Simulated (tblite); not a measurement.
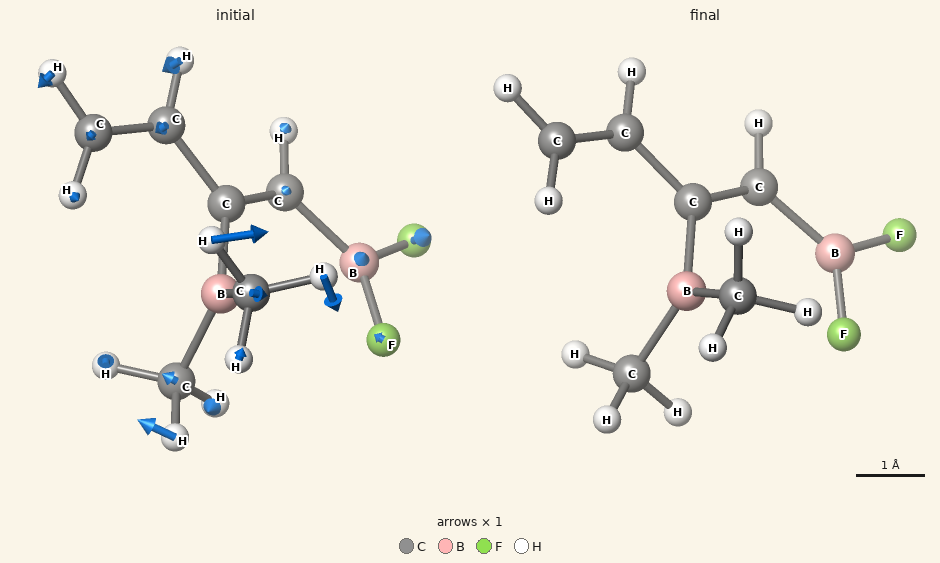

The structure of C$_{6}$H$_{10}$B$_{2}$F$_{2}$ before (left) and after (right) a relaxation, at one scale. The blue arrows give the displacements, at their true length.

Style: ball-and-stick. Shown from a free direction.

Theory: tblite, GFN2-xTB geometry optimisation, gas phase. 

Describe what moved and what it gained.

The energy falls by 71.2 kJ/mol in 127 geometry steps. The atom that moves furthest after the best rigid fit is an H atom (0.87 Å). Largest moves by element: H 0.87 Å, F 0.56 Å, C 0.30 Å, B 0.29 Å. Among the contacts that change: B–F 1.440 → 1.327 Å, B–C 1.590 → 1.529 Å, C–C 1.502 → 1.454 Å, C–H 1.120 → 1.088 Å. Among the angles between lasting bonds that change: F–B–F 118.8° → 112.9°, B–C–H 109.3° → 113.7°, B–C–H 109.2° → 113.4°. Among other motions, groups turn about B–C by about 30°, B–C by about 20°. The run took 1.8 s on 1 thread of Arm Neoverse N1, with other jobs on the host.
